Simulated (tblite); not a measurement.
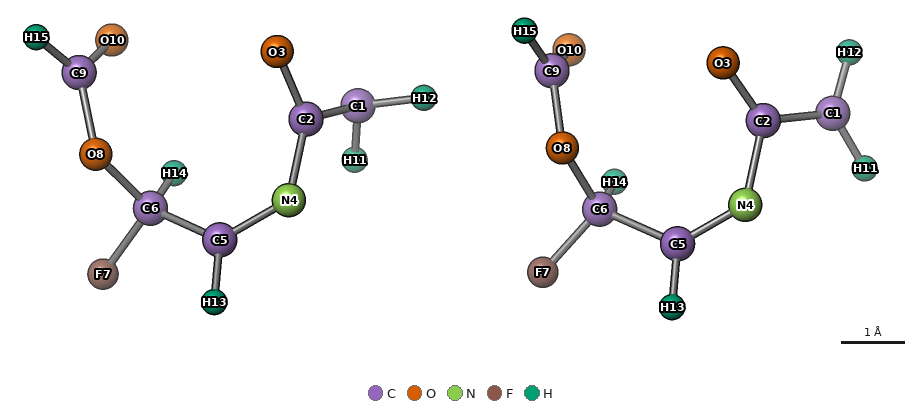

Two geometries of C5H5FNO3 (multiplicity 2), drawn at one scale. One is the start of a relaxation, the other its converged end. Style: ball-and-stick. Shown face on.

Level of theory: tblite, GFN2-xTB geometry optimisation, gas phase. 

**Which of the two is the end point?**

The right one is the relaxed one. The atom that moves furthest after the best rigid fit is H11 (1.04 Å). By element the largest moves are H 1.04 Å, F 0.45 Å, C 0.41 Å, O 0.29 Å, N 0.28 Å. Among the contacts that change: C1–C2 1.506 → 1.411 Å, C9–O10 1.260 → 1.189 Å, C5–C6 1.457 → 1.517 Å, C2–O3 1.274 → 1.226 Å. Among the angles between lasting bonds that change: C2–C1–H12 104.7° → 119.2°, C1–C2–O3 114.1° → 126.9°, C1–C2–N4 122.8° → 112.4°. Groups turn about C2–N4 by about 25°. After 102 geometry steps the energy has fallen by 157.0 kJ/mol.

Time and hardware: the GFN2-xTB geometry optimisation behind this (15 atoms in its input) took 0.78 s on one thread of Intel Xeon at 2.6 GHz, with a peak memory of 0.18 GiB. The host was shared with other jobs, which can slow a run.
